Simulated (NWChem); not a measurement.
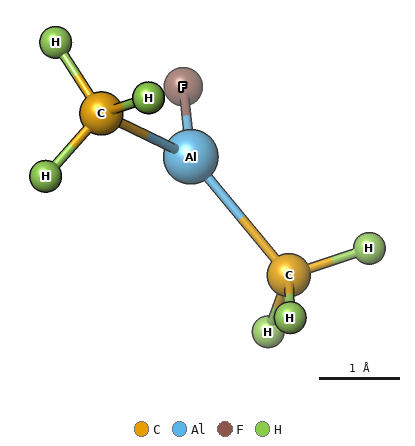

**Figure 1.** The structure as given in the input (ball-and-stick view, seen at a tilt). Sticks mark near contacts. Bond lengths as drawn: Al–C 1.94 Å, Al–F 1.66 Å and C–H 1.09 to 1.10 Å.

Single-point calculation of C$_{2}$H$_{6}$AlF (part 1 of 3)

System: C$_{2}$H$_{6}$AlF, multiplicity 3, SMILES [CH3][Al]([CH3])[F].
Method: MP2/def2-SVP, UHF (NWChem 7.3.0).

The geometry is that of the parent species in another charge or spin state. The geometry comes from this level: PBE0-D4/def2-TZVP.

The program's output:
```
Northwest Computational Chemistry Package (NWChem) 7.3.0
             --------------------------------------------------------

           Job information
           ---------------

    nwchem branch   = 7.3.0
    use scalapack   = T
    input           = job.nw
    prefix          = job.
    data base       = ./job.db
    status          = startup
    nproc           =        1

           Memory information
           ------------------

    heap     =     72089594 doubles =      550.0 Mbytes
    stack    =     72089599 doubles =      550.0 Mbytes
    global   =    144179200 doubles =     1100.0 Mbytes (distinct from heap & stack)
    total    =    288358393 doubles =     2200.0 Mbytes
    verify   = yes
    hardfail = no

           Directory information
           ---------------------

  0 permanent = .
  0 scratch   = .

                                NWChem Input Module
                                -------------------

                                      C2H6AlF
                                      -------

 Scaling coordinates for geometry "geometry" by  1.889725989
 (inverse scale =  0.529177249)

                             Geometry "geometry" -> ""
                             -------------------------

 Output coordinates in angstroms (scale by  1.889725989 to convert to a.u.)

  No.       Tag          Charge          X              Y              Z
 ---- ---------------- ---------- -------------- -------------- --------------
    1 C                    6.0000    -0.56670000     1.41260000    -0.85850000
    2 Al                  13.0000    -0.28860000    -0.44530000    -0.36430000
    3 C                    6.0000     0.79470000    -1.09310000     1.11220000
    4 F                    9.0000    -1.04730000    -1.60060000    -1.28130000
    5 H                    1.0000    -1.18440000     1.51710000    -1.75290000
    6 H                    1.0000    -1.05400000     1.96340000    -0.04680000
    7 H                    1.0000     0.38710000     1.91730000    -1.04380000
    8 H                    1.0000     0.18940000    -1.67670000     1.81320000
    9 H                    1.0000     1.26980000    -0.28380000     1.67200000
   10 H                    1.0000     1.58320000    -1.76230000     0.75340000

      Atomic Mass
      -----------

      C                 12.000000
      Al                26.981540
      F                 18.998400
      H                  1.007825

 Effective nuclear repulsion energy (a.u.)     153.3243858163

            Nuclear Dipole moment (a.u.)
            ----------------------------
        X                 Y               Z
 ---------------- ---------------- ----------------
   -20.0658664371   -31.3737977802   -25.2284088653

            XYZ format geometry
            -------------------
    10
 geometry
 C                    -0.56670000     1.41260000    -0.85850000
 Al                   -0.28860000    -0.44530000    -0.36430000
 C                     0.79470000    -1.09310000     1.11220000
 F                    -1.04730000    -1.60060000    -1.28130000
 H                    -1.18440000     1.51710000    -1.75290000
 H                    -1.05400000     1.96340000    -0.04680000
 H                     0.38710000     1.91730000    -1.04380000
 H                     0.18940000    -1.67670000     1.81320000
 H                     1.26980000    -0.28380000     1.67200000
 H                     1.58320000    -1.76230000     0.75340000

 ==============================================================================
                                internuclear distances
 ------------------------------------------------------------------------------
       center one      |      center two      | atomic units |  angstroms
 ------------------------------------------------------------------------------
    2 Al               |   1 C                |     3.67082  |     1.94252
    3 C                |   2 Al               |     3.67076  |     1.94248
    4 F                |   2 Al               |     3.13446  |     1.65868
    5 H                |   1 C                |     2.06355  |     1.09198
    6 H                |   1 C                |     2.06983  |     1.09531
    7 H                |   1 C                |     2.06905  |     1.09489
    8 H                |   3 C                |     2.06869  |     1.09470
    9 H                |   3 C                |     2.06496  |     1.09273
   10 H                |   3 C                |     2.06862  |     1.09467
 ------------------------------------------------------------------------------
                         number of included internuclear distances:          9
 ==============================================================================

 ==============================================================================
                                 internuclear angles
 ------------------------------------------------------------------------------
        center 1       |       center 2       |       center 3       |  degrees
 ------------------------------------------------------------------------------
    2 Al               |   1 C                |   5 H                |   112.39
    2 Al               |   1 C                |   6 H                |   110.86
    2 Al               |   1 C                |   7 H                |   111.05
    5 H                |   1 C                |   6 H                |   107.89
    5 H                |   1 C                |   7 H                |   108.06
    6 H                |   1 C                |   7 H                |   106.33
    1 C                |   2 Al               |   3 C                |   126.31
    1 C                |   2 Al               |   4 F                |   117.39
    3 C                |   2 Al               |   4 F                |   116.30
    2 Al               |   3 C                |   8 H                |   110.86
    2 Al               |   3 C                |   9 H                |   112.64
    2 Al               |   3 C                |  10 H                |   110.88
    8 H                |   3 C                |   9 H                |   107.89
    8 H                |   3 C                |  10 H                |   106.40
    9 H                |   3 C                |  10 H                |   107.91
 ------------------------------------------------------------------------------
                            number of included internuclear angles:         15
 ==============================================================================

 Summary of "ao basis" -> "" (spherical)
 ------------------------------------------------------------------------------
       Tag                 Description            Shells   Functions and Types
 ---------------- ------------------------------  ------  ---------------------
 *                          def2-SVP                  on all atoms

                      Basis "ao basis" -> "ao basis" (spherical)
                      -----
  [basis functions not shown]

 Summary of "ao basis" -> "ao basis" (spherical)
 ------------------------------------------------------------------------------
       Tag                 Description            Shells   Functions and Types
 ---------------- ------------------------------  ------  ---------------------
 C                          def2-SVP                 6       14   3s2p1d
 Al                         def2-SVP                 8       18   4s3p1d
 F                          def2-SVP                 6       14   3s2p1d
 H                          def2-SVP                 3        5   2s1p

                                 NWChem SCF Module
                                 -----------------

                                      C2H6AlF

  ao basis        = "ao basis"
  functions       =    90
  atoms           =    10
  alpha electrons =    21
  beta  electrons =    19
  charge          =   0.00
  wavefunction    = UHF
  input vectors   = atomic
  output vectors  = ./job.movecs
  use symmetry    = F
  symmetry adapt  = F

 Summary of "ao basis" -> "ao basis" (spherical)
 ------------------------------------------------------------------------------
       Tag                 Description            Shells   Functions and Types
 ---------------- ------------------------------  ------  ---------------------
 C                          def2-SVP                 6       14   3s2p1d
 Al                         def2-SVP                 8       18   4s3p1d
 F                          def2-SVP                 6       14   3s2p1d
 H                          def2-SVP                 3        5   2s1p

 Forming initial guess at       0.0s

      Superposition of Atomic Density Guess
      -------------------------------------

 Sum of atomic energies:        -419.32922369

      Non-variational initial energy
      ------------------------------

 Total energy =    -420.842237
 1-e energy   =    -883.401844
 2-e energy   =     309.235221
 HOMO         =      -0.344665
 LUMO         =       0.005225

 Starting SCF solution at       0.2s

 ----------------------------------------------
         Quadratically convergent UHF

 Convergence threshold     :          1.000E-08
 Maximum no. of iterations :           80
 Integral*density screening:          1.000E-10
 ----------------------------------------------

              iter       energy          gnorm     gmax       time
             ----- ------------------- --------- --------- --------
                 1     -420.1185542792  7.67D-01  1.76D-01      0.8
                 2     -420.1920503826  2.74D-01  6.37D-02      1.9
                 3     -420.2096300639  1.38D-02  3.35D-03      3.7
  ga_iter_lsolve: convergence stagnant ... aborting solve

 Disabled NR: increased maxiter to  90

                 4     -420.2098644242  2.38D-02  6.46D-03      5.8
                 5     -420.2139693322  1.14D-01  2.81D-02     10.3
                 6     -420.2142786712  1.30D-01  3.43D-02     14.3
                 7     -420.2234376148  1.22D-01  2.83D-02     15.4
                 8     -420.2276882073  6.02D-02  1.77D-02     16.6
                 9     -420.2293116451  3.58D-02  5.90D-03     17.7
                10     -420.2295734032  1.28D-02  2.40D-03     18.3
                11     -420.2296209473  6.85D-03  1.61D-03     19.4
                12     -420.2296355968  4.67D-03  1.10D-03     20.6
                13     -420.2296496916  6.44D-03  1.18D-03     21.7
                14     -420.2296842201  1.26D-02  2.79D-03     22.8
                15     -420.2297624346  1.24D-02  3.10D-03     24.0
                16     -420.2298939755  1.69D-02  4.38D-03     25.7
                17     -420.2300329871  2.05D-02  4.48D-03     26.8
                18     -420.2302258318  2.04D-02  4.42D-03     27.9
                19     -420.2304382921  1.96D-02  4.29D-03     29.1
                20     -420.2305957228  1.85D-02  5.00D-03     30.2
                21     -420.2307083314  1.35D-02  3.19D-03     31.3
                22     -420.2307909219  1.02D-02  1.94D-03     32.5
                23     -420.2308279779  7.64D-03  1.77D-03     33.6
                24     -420.2308395620  3.47D-03  7.85D-04     34.7
                25     -420.2308426025  1.63D-03  3.10D-04     35.9
                26     -420.2308435396  1.05D-03  2.54D-04     37.0
                27     -420.2308440587  1.19D-03  2.94D-04     38.1
                28     -420.2308446946  1.34D-03  2.33D-04     39.3
                29     -420.2308457424  1.35D-03  2.69D-04     40.4
                30     -420.2308464849  1.11D-03  2.30D-04     41.5
                31     -420.2308469351  1.04D-03  2.37D-04     42.6
                32     -420.2308473385  8.59D-04  1.59D-04     43.8
                33     -420.2308475772  4.97D-04  9.81D-05     44.9
                34     -420.2308476406  2.92D-04  6.24D-05     46.0
                35     -420.2308476599  1.64D-04  3.70D-05     47.2
                36     -420.2308476690  1.22D-04  2.43D-05     48.3
                37     -420.2308476759  1.15D-04  2.03D-05     49.4
                38     -420.2308476830  1.19D-04  2.73D-05     50.5
                39     -420.2308476910  1.28D-04  2.54D-05     51.7
                40     -420.2308476982  1.33D-04  3.23D-05     52.8
                41     -420.2308477034  1.03D-04  2.08D-05     53.9
                42     -420.2308477083  8.96D-05  1.31D-05     55.1
                43     -420.2308477111  5.70D-05  1.04D-05     56.2
                44     -420.2308477117  3.32D-05  8.32D-06     57.3
                45     -420.2308477119  1.33D-05  3.42D-06     57.9
                46     -420.2308477120  1.77D-05  3.45D-06     59.6
                47     -420.2308477121  9.40D-06  1.95D-06     60.7
                48     -420.2308477122  1.67D-05  3.80D-06     62.4
                49     -420.2308477123  1.10D-05  1.94D-06     63.5
                50     -420.2308477123  1.14D-05  3.19D-06     65.2
                51     -420.2308477124  1.08D-05  2.02D-06     66.9
                52     -420.2308477124  8.95D-06  2.10D-06     68.6
                53     -420.2308477124  6.55D-06  1.53D-06     69.7
                54     -420.2308477124  2.91D-06  5.69D-07     70.9
                55     -420.2308477125  1.70D-06  4.35D-07     72.0
                56     -420.2308477124  8.13D-07  1.70D-07     73.1
                57     -420.2308477124  5.53D-07  1.94D-07     74.3
                58     -420.2308477124  3.84D-07  6.41D-08     75.4
                59     -420.2308477125  2.87D-07  7.91D-08     76.5
                60     -420.2308477125  1.50D-07  2.69D-08     77.7
                61     -420.2308477124  8.86D-08  2.93D-08     78.8
                62     -420.2308477125  4.83D-08  1.98D-08     79.9
                63     -420.2308477124  4.86D-08  1.54D-08     81.7
                64     -420.2308477124  5.77D-08  1.11D-08     83.3
                65     -420.2308477124  5.56D-08  1.62D-08     84.5
                66     -420.2308477124  3.83D-08  5.82D-09     85.6
                67     -420.2308477124  2.89D-08  1.21D-08     86.7
                68     -420.2308477125  2.92D-08  1.13D-08     88.4
                69     -420.2308477124  1.40D-08  2.59D-09     89.6
                70     -420.2308477125  1.10D-08  4.24D-09     90.7
                71     -420.2308477124  4.03D-09  7.33D-10     91.8

       Final UHF  results
       ------------------

         Total SCF energy =   -420.230847712450
      One electron energy =   -887.049679631538
      Two electron energy =    313.494446102837
 Nuclear repulsion energy =    153.324385816252

                       Sz =      1.0000
                 Sz(Sz+1) =      2.0000
                      S^2 =      2.0122

        Time for solution =     91.7s

          Final alpha eigenvalues
          -----------------------

              1
    1  -58.4460
    2  -26.1983
    3  -11.3416
    4  -11.2218
    5   -4.8840
    6   -3.2060
    7   -3.2056
    8   -3.1990
    9   -1.4664
   10   -1.0524
   11   -0.9237
   12   -0.6595
   13   -0.6542
   14   -0.6531
   15   -0.6053
   16   -0.5914
   17   -0.5748
   18   -0.5489
   19   -0.5478
   20   -0.4550
   21   -0.1476
   22    0.0710
   23    0.1696
   24    0.1819
   25    0.1965
   26    0.2064
   27    0.2349
   28    0.2629
   29    0.2708
   30    0.3118
   31    0.3224

          Final beta eigenvalues
          ----------------------

              1
    1  -58.4419
    2  -26.1946
    3  -11.3213
    4  -11.2164
    5   -4.8783
    6   -3.1977
    7   -3.1935
    8   -3.1900
    9   -1.4575
   10   -0.9660
   11   -0.9034
   12   -0.6381
   13   -0.6271
   14   -0.6217
   15   -0.5703
   16   -0.5679
   17   -0.5431
   18   -0.5366
   19   -0.4128
   20   -0.0889
   21    0.1040
   22    0.1501
   23    0.1906
   24    0.2051
   25    0.2137
   26    0.2201
   27    0.2622
   28    0.2716
   29    0.2934
   30    0.3321
   31    0.3632
```

Run time: the NWChem run behind this (10 atoms in its input) took 96 s on one thread of Intel Xeon Platinum 8488C (Sapphire Rapids). Launch command: `nwchem job.nw > job.out`. The host was shared with other jobs.
